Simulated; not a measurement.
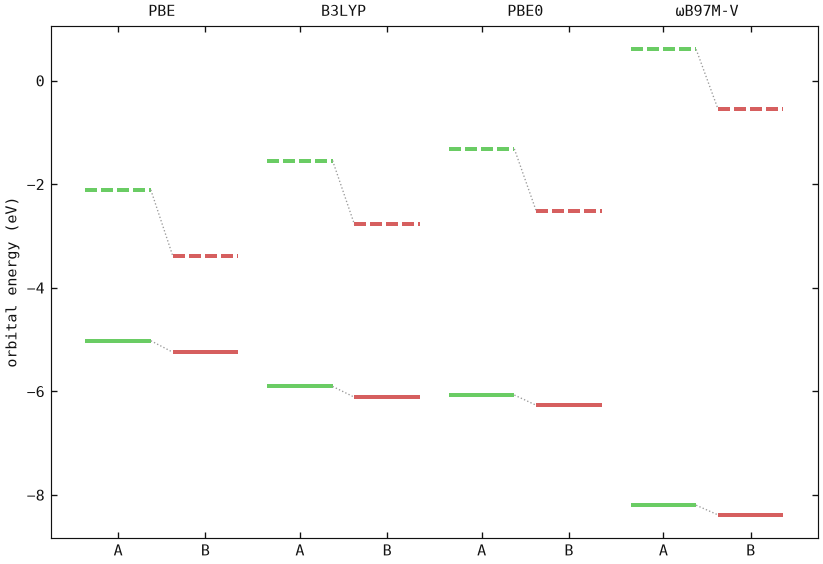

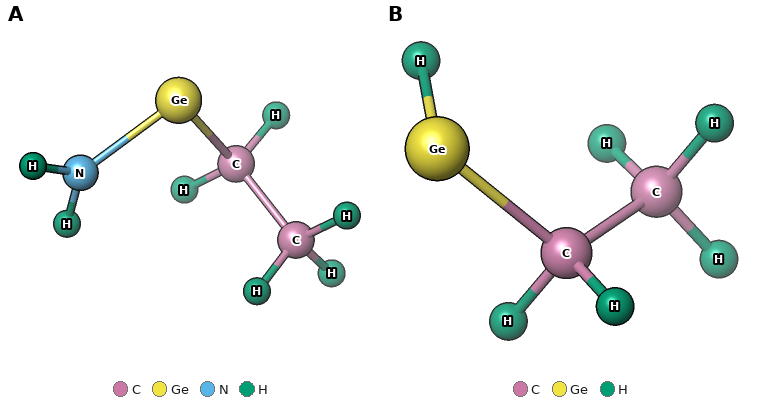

One change: A, C₂H₇GeN (SMILES C[CH2][Ge][NH2]), becomes B, C₂H₆Ge (SMILES C[CH2][GeH]). NH₂ on Ge is replaced by H. HOMO (solid) and LUMO (dashed) computed in def2-TZVPP at PBE0-D4/def2-TZVP geometries, both minima by their frequencies, gas phase. Empty levels above zero depend strongly on the basis.

Q: What does the change do to HOMO and LUMO?

A: PBE: the HOMO falls by 0.22 eV, the LUMO falls by 1.27 eV, and the separation goes from 2.91 to 1.86 eV. B3LYP: the HOMO falls by 0.21 eV, the LUMO falls by 1.23 eV, and the separation goes from 4.36 to 3.34 eV. PBE0: the HOMO falls by 0.20 eV, the LUMO falls by 1.20 eV, and the separation goes from 4.75 to 3.75 eV. ωB97M-V: the HOMO falls by 0.19 eV, the LUMO falls by 1.15 eV, and the separation goes from 8.80 to 7.84 eV.

Q: Do the functionals agree on the effect?

A: They agree on the direction for both levels; the HOMO shift lies between −0.22 and −0.19 eV and the LUMO shift between −1.27 and −1.15 eV, while the separations themselves differ by up to 6.0 eV between functionals.

Caveats: one conformer of each flexible molecule.
